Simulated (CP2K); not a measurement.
# GFN2-xTB run of C3H7ClSi (SMILES C/C=C\[SiH2]Cl)

Aim: the energy change on altering one bond length of C3H7ClSi at GFN2-xTB, from 2 runs. 

Program for the calculation: CP2K 2026.2.

2 further runs of the same task are left out: 2 set aside as unsound or not needed.

### 1 Starting point

The species is C3H7ClSi (12 atoms), meant as a singlet with charge 0. As SMILES, `C/C=C\[SiH2]Cl`. The shape comes from a force field and isn't a relaxed structure. This is one conformer, not always the lowest.

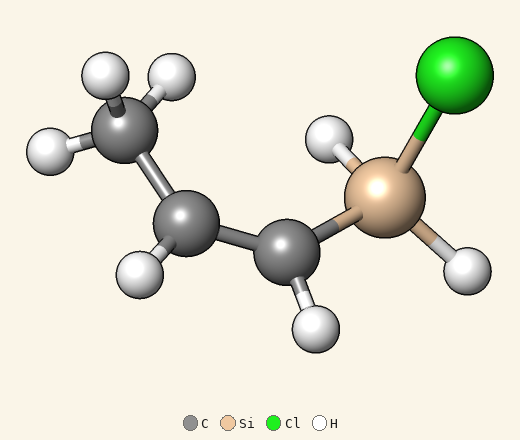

The structure, seen from a chosen angle (carbon grey, silicon light orange, chlorine green, hydrogen white).

### 2 The energy at GFN2-xTB

Input file molecule.xyz:

```xyz
12

C     -0.795000     0.139000     1.510400
C      0.549000     0.308200     0.971600
C      0.969100     0.055200    -0.281100
Si     0.190000    -0.530600    -1.754200
Cl    -0.750400     1.147500    -2.512000
H     -1.187300     1.171300     1.865900
H     -0.831700    -0.520300     2.338500
H     -1.521700    -0.147000     0.744600
H      1.281300     0.684400     1.747700
H      2.059000     0.215400    -0.446000
H     -0.963100    -1.517300    -1.400600
H      1.077800    -1.061100    -2.750800
```

Input file calc.inp:

```
&GLOBAL
  PROJECT calc
  RUN_TYPE ENERGY
  PRINT_LEVEL MEDIUM
&END GLOBAL

&FORCE_EVAL
  METHOD QUICKSTEP
  &DFT
    &QS
      METHOD XTB
      EPS_DEFAULT 1.0E-10
      &XTB
        GFN_TYPE TBLITE
        &TBLITE
          METHOD GFN2
        &END TBLITE
        CHECK_ATOMIC_CHARGES F
      &END XTB
    &END QS
    &POISSON
      PERIODIC NONE
      POISSON_SOLVER ANALYTIC
    &END POISSON
    &SCF
      SCF_GUESS ATOMIC
      EPS_SCF 1.0E-07
      MAX_SCF 150
      ADDED_MOS 8
      &DIAGONALIZATION
        ALGORITHM STANDARD
      &END DIAGONALIZATION
      &MIXING
        METHOD DIRECT_P_MIXING
        ALPHA 0.4
      &END MIXING
    &END SCF
    &PRINT
      &MOMENTS
        PERIODIC F
        REFERENCE COM
        MAX_MOMENT 1
      &END MOMENTS
      &MO ON
        ENERGIES T
        OCCUPATION_NUMBERS T
        NDIGITS 6
        &EACH
          QS_SCF 0
        &END EACH
        ADD_LAST NUMERIC
      &END MO
      &HIRSHFELD OFF
      &END HIRSHFELD
    &END PRINT
  &END DFT
  &SUBSYS
    &CELL
      ABC 13.6 12.7 15.1
      PERIODIC NONE
    &END CELL
    &TOPOLOGY
      COORD_FILE_NAME molecule.xyz
      COORD_FILE_FORMAT XYZ
      &CENTER_COORDINATES
      &END CENTER_COORDINATES
    &END TOPOLOGY
  &END SUBSYS
&END FORCE_EVAL
```

On the command line:

```
$ OMP_NUM_THREADS=1 cp2k.psmp -i calc.inp > calc.out 2>&1
```

What it wrote:

```text
CP2K| version string:                                       CP2K version 2026.2
[...]
 GLOBAL| Method name                                                        CP2K
[...]
 GLOBAL| Run type                                                         ENERGY
[...]
                             - Atoms:                                         12
[...]
                             - Spherical basis functions:                     37
[...]
 Number of electrons:                                                         30
[...]
  *** SCF run converged in    23 steps ***
[...]
  Fermi energy:                                                -0.28162793493946
[...]
 TB_DIPOLE| Moment [Debye]          0.89818227      -1.85009213       1.65808478
 TB_DIPOLE| Derivative [a.u.]       0.00000000       0.00000000       0.00000000
[...]
 ENERGY| Total FORCE_EVAL ( QS ) energy [hartree]            -16.266183971590277
[...]
```

Run time: 1.1 s. Hardware: 1 thread of Intel Xeon 6975P-C (Granite Rapids), shared host; peak memory 0.19 GiB.

### 3 The distorted shape, same level

Input file molecule.xyz:

```xyz
12

C      0.358123     1.125720     1.156793
C      1.702123     1.294920     0.617993
C      2.122223     1.041920    -0.634707
Si     1.343123     0.456120    -2.107807
Cl     0.402723     2.134220    -2.865607
H     -0.034177     2.158020     1.512293
H      0.321423     0.466420     1.984893
H     -0.368577     0.839720     0.390993
H      2.434423     1.671120     1.394093
H      3.212123     1.202120    -0.799607
H     -0.963100    -1.517300    -1.400600
H      2.230923    -0.074380    -3.104407
```

Input file run.inp:

```
&GLOBAL
 PROJECT run
 RUN_TYPE ENERGY
 PRINT_LEVEL MEDIUM
&END GLOBAL
&FORCE_EVAL
 METHOD Quickstep
 &DFT
  &QS
   METHOD XTB
   EPS_DEFAULT 1.0E-10
   &XTB
    GFN_TYPE TBLITE
    &TBLITE
     METHOD GFN2
    &END TBLITE
    CHECK_ATOMIC_CHARGES F
   &END XTB
  &END QS
  &POISSON
   PERIODIC NONE
   POISSON_SOLVER ANALYTIC
  &END POISSON
  &SCF
   SCF_GUESS ATOMIC
   EPS_SCF 1.0E-07
   MAX_SCF 150
   ADDED_MOS 8
   &DIAGONALIZATION
    ALGORITHM STANDARD
   &END DIAGONALIZATION
   &MIXING
    METHOD DIRECT_P_MIXING
    ALPHA 0.4
   &END MIXING
  &END SCF
  &PRINT
   &MOMENTS
    PERIODIC F
    REFERENCE COM
    MAX_MOMENT 1
   &END MOMENTS
   &MO ON
    ENERGIES T
    OCCUPATION_NUMBERS T
    NDIGITS 6
    &EACH
     QS_SCF 0
    &END EACH
    ADD_LAST NUMERIC
   &END MO
   &HIRSHFELD OFF
   &END HIRSHFELD
  &END PRINT
 &END DFT
 &SUBSYS
  &CELL
   ABC 14.2 13.7 15.1
   PERIODIC NONE
  &END CELL
  &TOPOLOGY
   COORD_FILE_NAME molecule.xyz
   COORD_FILE_FORMAT XYZ
   &CENTER_COORDINATES
   &END CENTER_COORDINATES
  &END TOPOLOGY
 &END SUBSYS
&END FORCE_EVAL
```

On the command line:

```
$ OMP_NUM_THREADS=1 cp2k.psmp -i run.inp > run.out 2>&1
```

What it wrote:

```text
CP2K| version string:                                       CP2K version 2026.2
[...]
 GLOBAL| Method name                                                        CP2K
[...]
 GLOBAL| Run type                                                         ENERGY
[...]
 GENERATE| WARNING:: No connections detected for Hydrogen - Atom Nr:        11 !
 GENERATE|  Preliminary Number of Bonds generated:                             0
 GENERATE|  Achieved consistency in connectivity generation.
[...]
                             - Atoms:                                         12
[...]
                             - Spherical basis functions:                     37
[...]
 Number of electrons:                                                         30
[...]
  *** SCF run converged in    35 steps ***
[...]
  Fermi energy:                                                -0.32473614522695
[...]
 TB_DIPOLE| Moment [Debye]          3.51222263       1.03901344       1.37072735
 TB_DIPOLE| Derivative [a.u.]       0.00000000       0.00000000       0.00000000
[...]
 ENERGY| Total FORCE_EVAL ( QS ) energy [hartree]            -16.141527526723557
[...]
```

It took 1.1 s on 1 thread of Intel Xeon 6975P-C (Granite Rapids), shared host; peak memory 0.19 GiB.

### 4 Results

Level: GFN2-xTB.

```
                                                           quantity         value
                                          first shape: total energy  -16.26618 Eh
             first shape: dipole moment (from atomic charges alone)        2.64 D
                                           first shape: HOMO energy     -10.95 eV
                                           first shape: LUMO energy      -6.77 eV
                                         first shape: HOMO–LUMO gap       4.18 eV
                                      distorted shape: total energy  -16.14153 Eh
         distorted shape: dipole moment (from atomic charges alone)        3.91 D
                                       distorted shape: HOMO energy      -9.29 eV
                                       distorted shape: LUMO energy      -8.38 eV
                                     distorted shape: HOMO–LUMO gap       0.91 eV
energy change with the Si4–H11 bond stretched from 1.558 to 3.117 Å      3.392 eV
```

In words: One bond (distorted shape) is far stretched, which a spin-restricted single reference describes badly. With the Si4–H11 bond stretched from 1.558 to 3.117 Å the energy rises by 3.39 eV (327 kJ/mol). The first shape isn't relaxed at this level, so the change isn't measured from a minimum. A restricted reference can't describe the breaking bond well at this length. The dipole (first shape) comes from point charges on the atoms alone, without atomic dipoles, so it is partial. The dipole (distorted shape) comes from point charges on the atoms alone, without atomic dipoles, so it is partial.
